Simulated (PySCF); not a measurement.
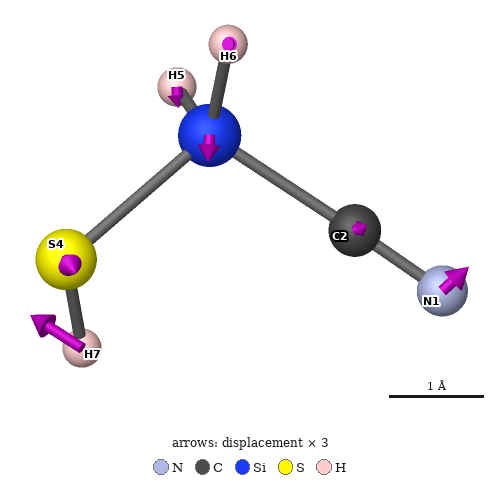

This is a relaxation of CH$_{3}$NSSi. The starting structure is drawn; purple arrows show the displacements, magnified 3 times. The two geometries are superimposed by the best rigid fit.

The picture is a ball-and-stick view, seen face on.

The calculation used RKS PBE0-D4/def2-TZVP, density fitting (PySCF 2.14.0). 

Question: What did the optimiser do to the structure, and how much energy did it gain?

Answer: The largest move after the best rigid fit is that of an H atom, 0.24 Å. Largest moves by element: H 0.24 Å, N 0.13 Å, S 0.11 Å, Si 0.10 Å, C 0.05 Å. Among the contacts that change: S–Si 2.148 → 2.119 Å, H–Si 1.451 → 1.477 Å, H–S 1.326 → 1.345 Å, C–Si 1.867 → 1.851 Å. Bond angles that change, for instance: H–Si–H 116.9° → 112.3°, C–Si–S 107.1° → 110.9°, S–Si–H 110.2° → 113.1°. The energy falls by 0.062 eV in 12 geometry steps.

Cost: the PBE0-D4/def2-TZVP relaxation behind this (7 atoms in its input) took 3.1 min on 2 threads of virtual AMD Turin. The host was shared with other jobs, which can slow a run.
